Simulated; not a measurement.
## Electronic structure of CH6AlN in real space

```xyz
9

N    -0.7285    0.2661   -0.4771
C     0.7818    0.4523   -0.3906
Al    0.1499   -0.7946    0.9720
H    -1.0405   -0.1425   -1.3468
H    -1.2547    1.1103   -0.3008
H     1.0258    1.4909   -0.1821
H     1.2579    0.1310   -1.3135
H     0.1308   -2.3440    0.6209
H    -0.2339   -0.2158    2.4008
```

Geometry: PBE0-D4/def2-TZVP.

Computed with RKS PBE0-D4/def2-TZVPP.

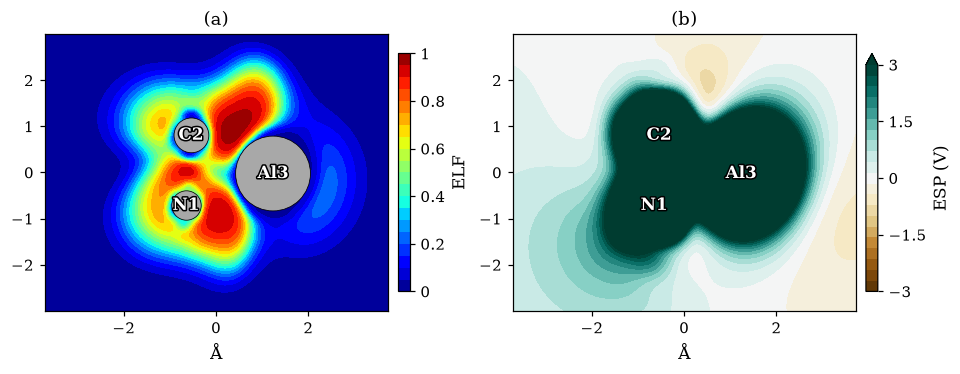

Figure 1. (a) ELF; (b) electrostatic potential on the plane of atoms N1, C2 and Al3. Grey discs cover the atomic cores in the ELF map.

What does the map show?

Answer.
- Atoms in the plane: N, C and Al.
- C–N (1.52 Å): the ELF peaks at about 0.90 between the atoms: a shared electron pair.
- C–Al (1.95 Å): the ELF peaks at about 0.90 in the valence shell of C, 0.7 Å from its nucleus, and is about 0.75 at the midpoint.
- Al–N (2.00 Å): the ELF peaks at about 0.90 in the valence shell of N, 0.6 Å from its nucleus, and is about 0.50 at the midpoint.
- In this plane, outside the dense part of the molecule, the potential is most negative (−0.8 V) near C2.

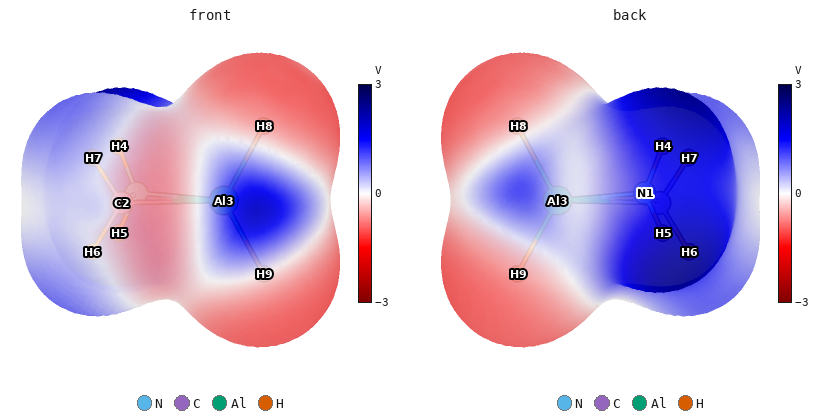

Figure 2. The electrostatic potential painted on the density surface at 0.002 e/bohr³, seen from the front and from behind; the colour scale runs from red (negative) to blue (positive).

Describe the electrostatic potential map.

Answer. The most negative region (about −0.9 V) lies over H8 and H9, the most positive (about +2.4 V) over H4 and H5.

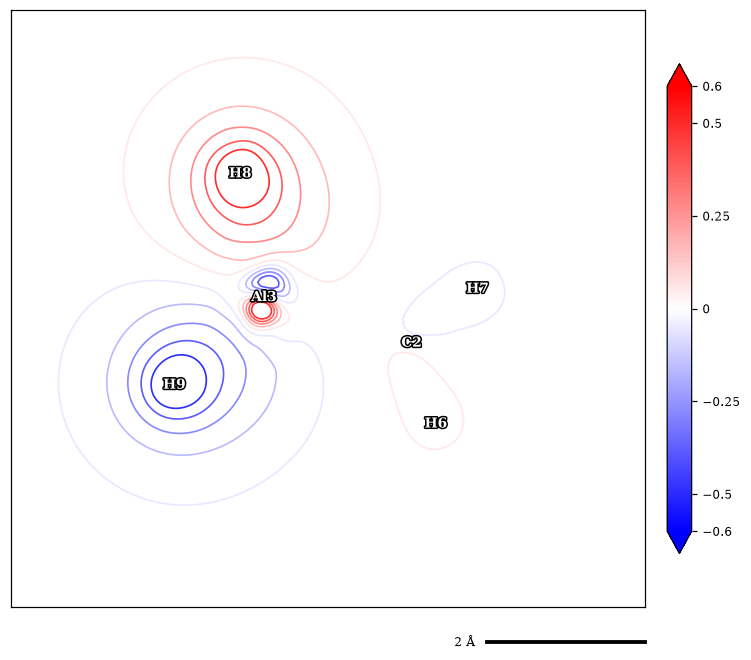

Figure 3. The HOMO−1 on the plane of atoms C2, Al3 and H8 (values in Å⁻³ᐟ²; the overall sign is arbitrary).

What is the character of this orbital?

Answer. Its weight (Hirshfeld) is mainly on Al3 (about 35 %), H8 (about 30 %) and H9 (about 30 %). Its energy is −7.77 eV.

Run time: the PBE0-D4/def2-TZVPP single point behind this (9 atoms in its input) needed 1.3 s on 2 threads of Intel Xeon Platinum 8581C. Launch command: `dft run in.yaml --threads 2 --pin off --events-out ev --progress --plain --max-ram 4352MiB`. The host was shared with other jobs. The program was a development build.
